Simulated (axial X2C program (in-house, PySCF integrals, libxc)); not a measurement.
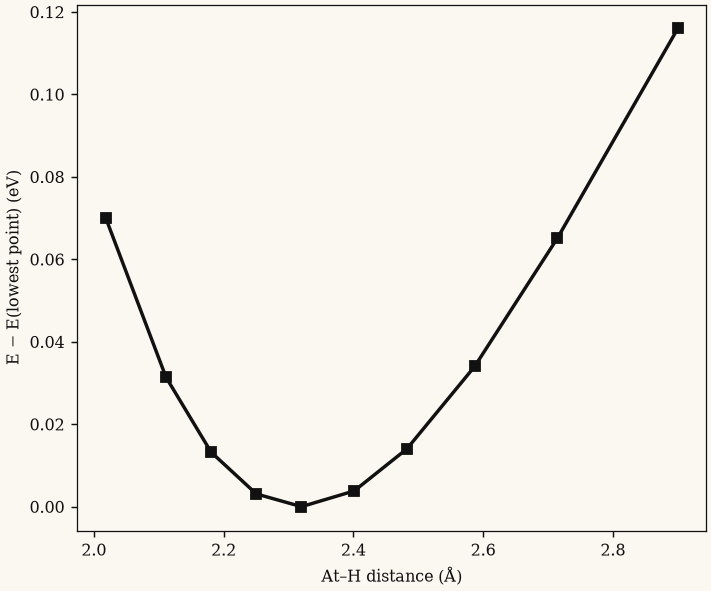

*Energy at 10 bond lengths, for one set of occupations held fixed; the line joins the points.*

A polynomial of degree 6 through 9 points gives rₑ = 2.319 Å, ωₑ = 576.6 cm⁻¹, ωₑxₑ = 23 cm⁻¹ and Bₑ = 3.124 cm⁻¹. The minimum lies 0.39 eV below At⁻ + H, each computed as one determinant at the same level.

## AtH⁻: relativistic diatomic calculation

AtH⁻, single determinant with Ω = 1/2. Computed at this level: PBE0, two-component X2C with atomic mean-field Coulomb and Gaunt terms, At dyall-acv3z, H dyall-av3z (cores contracted) (axial X2C program (in-house, PySCF integrals, libxc)).

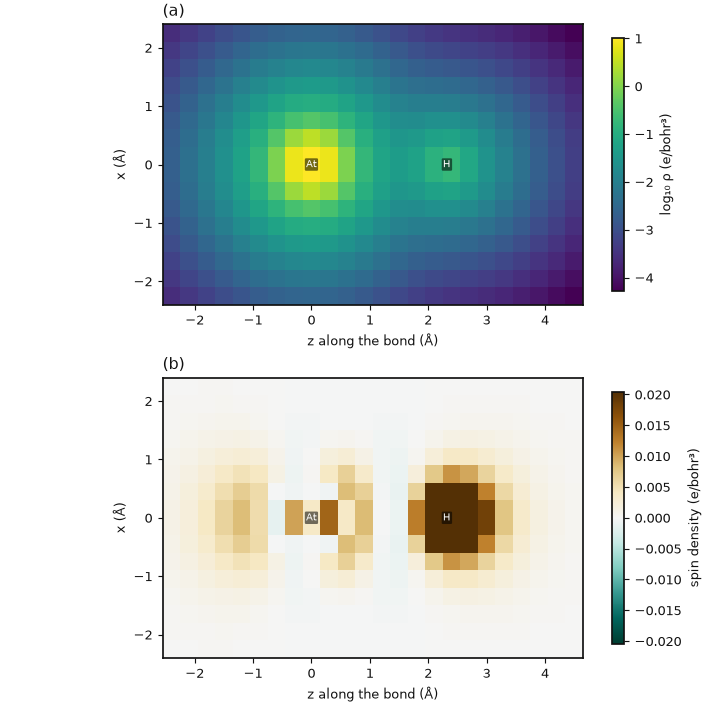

*(a) electron density on a logarithmic scale; (b) spin density, in a plane that holds the axis, at 2.32 Å, on points 0.3 Å apart (one half computed, the other mirrored); the structure near the nuclei is finer than these points.*

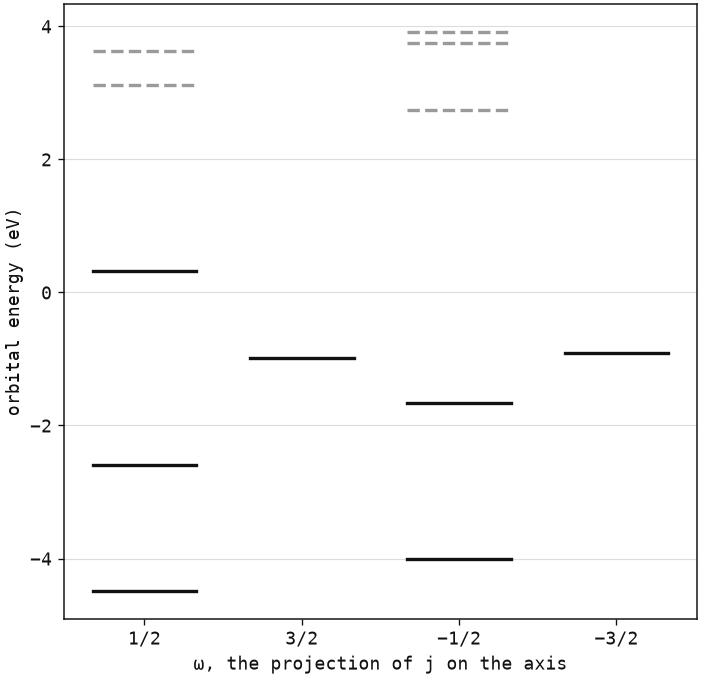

*Orbital energies near the frontier at 2.32 Å, filled (solid) and empty (dashed).*

The highest filled spinor (1/2; 46 % At p, 26 % H s) lies at 0.33 eV, the lowest empty one (−1/2; 65 % H s, 13 % At p) at 2.75 eV. A filled level above zero is held only by the finite basis .

These pictures come from the run below.

**Input file**
```
{"zs": [85, 1], "q": -1, "bas": ["dyall-acv3z", "dyall-av3z"], "levels": ["PBE0", "HF", "r2SCAN"], "cc": true, "r0": 1.79, "thr": -1.0, "nmax": 90, "npts": 10, "nst": 2, "ntry": 6}
```

The line is the task of a batch: nuclear charges, charge, bases, the levels to run, a first guess of the distance and further settings. This report covers PBE0 with spin-orbit coupling. The log is that of the reference distance 2.32 Å, started from orbitals converged before.

The run was one of a batch that the task file lists, launched with:
```bash
python <driver script> task.json out
```

**Output**
```
two-component X2C + atomic mean field  PBE0
basis functions 190  fitting functions 1034  grid points 5077
iter        total energy     max residual
   1     -22885.321943895     1.07e-05
   2     -22885.321943896     7.15e-06
converged
one-electron -31265.39418586  Coulomb 8805.28037007  exact exchange -103.80956728  xc functional -317.81585025  nuclear repulsion 19.38795816  atomic mean-field constant -22.97066874
```

**The points of the curve**

| R (Å) | E (hartree) | dipole (D; origin at the first atom, positive when the second is positive) | highest filled (eV) | lowest empty (eV) |
| --- | --- | --- | --- | --- |
| 2.018 | −22885.319371 | −2.23 | 0.93 | 2.84 |
| 2.111 | −22885.320790 | −2.42 | 0.77 | 2.84 |
| 2.181 | −22885.321459 | −2.54 | 0.63 | 2.82 |
| 2.250 | −22885.321830 | −2.64 | 0.48 | 2.79 |
| 2.320 | −22885.321944 | −2.72 | 0.33 | 2.75 |
| 2.401 | −22885.321804 | −2.79 | 0.16 | 2.68 |
| 2.482 | −22885.321429 | −2.85 | 0.00 | 2.61 |
| 2.587 | −22885.320694 | −2.89 | −0.18 | 2.50 |
| 2.714 | −22885.319551 | −2.91 | −0.36 | 2.36 |
| 2.900 | −22885.317681 | −2.88 | −0.53 | 2.16 |

**Summary**

| quantity | value |
| --- | --- |
| outcome | converged; a filled level lies above zero |
| bond length rₑ | 2.319 Å |
| ωₑ | 576.6 cm⁻¹ |
| energy at the minimum | −22885.32194 hartree |
| depth below the fragments | 0.39 eV |
| hardware | 1 thread of Arm Neoverse V1, 24 GiB of memory available, shared host |
| wall time | 7.3 s |

**Remarks**

The highest filled level (PBE0, up to 0.93 eV) lies above zero. That is common for anions, where the functional's self-interaction leaves the outer electrons unbound; only the finite basis holds them, so such levels depend on it.
